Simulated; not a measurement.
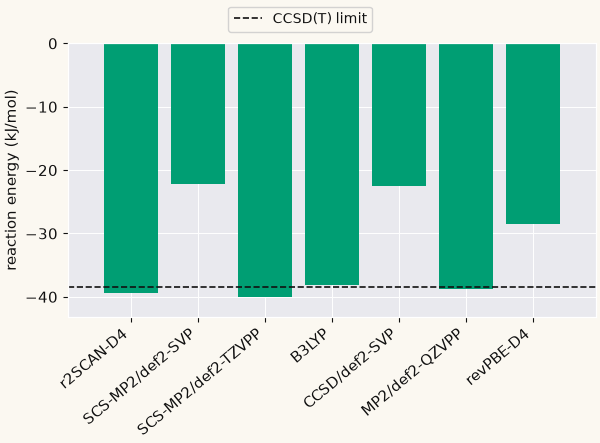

Electronic reaction energy of HfHOCl₃ ([OH][Hf]([Cl])([Cl])[Cl]) + SiBr₃Cl (Cl[Si](Br)(Br)Br) → HfBrCl₃ ([Cl][Hf]([Cl])([Cl])[Br]) + SiHOBr₂Cl (O[Si](Cl)(Br)Br) (SMILES in brackets) at several levels (functionals in def2-TZVPP unless a basis is named), isolated molecules at PBE0-D4 triple-zeta geometries, minima by their frequencies, no zero-point or thermal terms. The line is frozen-core CCSD(T) at the basis limit (MP2 extrapolated from triple and quadruple zeta, plus CCSD(T) less MP2 in a smaller set). No dispersion term is added to B3LYP. The distance of SCS-MP2/def2-SVP, SCS-MP2/def2-TZVPP, CCSD/def2-SVP and MP2/def2-QZVPP to the limit includes basis error. Core potentials past Kr.

Q: What do zero-point energy and temperature add?

A: Zero-point change 3.6 kJ/mol; at 298.15 K and 1 bar the CCSD(T) limit plus thermal terms gives an enthalpy of reaction of −35.9 and a free energy of −37.5 kJ/mol (harmonic PBE0-D4 modes, ideal gas).

Q: Which level comes closest to the line (CCSD(T) limit), and which misses most?

A: Closest B3LYP (−38.2 kJ/mol) and MP2/def2-QZVPP (−38.8 kJ/mol), against −38.5 kJ/mol; farthest SCS-MP2/def2-SVP (−22.2 kJ/mol).

Note: no scalar relativity up to krypton; outer-core shells are correlated without core-valence functions, which makes the correlated values less sure; spin-orbit coupling is left out, and with Hf it can shift these values.
